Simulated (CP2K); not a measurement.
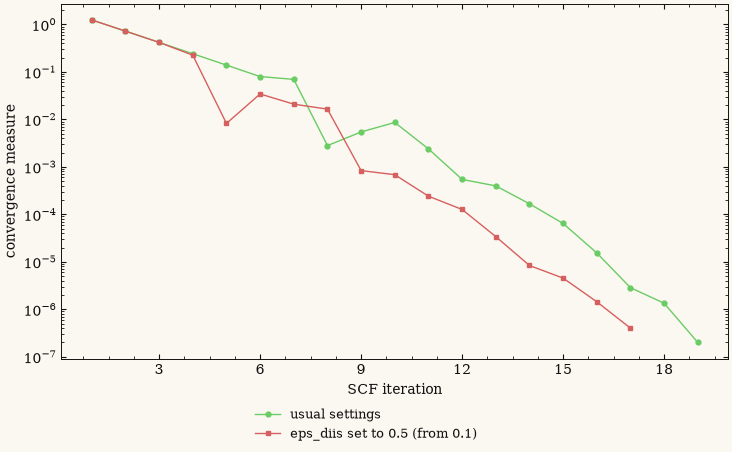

Two SCF runs that differ in one setting.
System: an isomer of formula Al2FHZn.
Method: CP2K, RHF PM6.

Q: How did each SCF end?

A: “eps_diis set to 0.5 (from 0.1)” converged in 17 iterations. “usual settings” converged in 19 iterations. CP2K mixes the density linearly, with weight alpha, until the error falls below EPS_DIIS, and only then turns to DIIS. That happens at step 7 with the usual settings and at step 4 in the changed run. Both end at the same energy within 1 meV.

Two timed runs behind this (inputs of 5 atoms) took 0.82 s of wall time each, on one thread of Intel Xeon 6975P-C (Granite Rapids). The hosts were shared with other jobs.
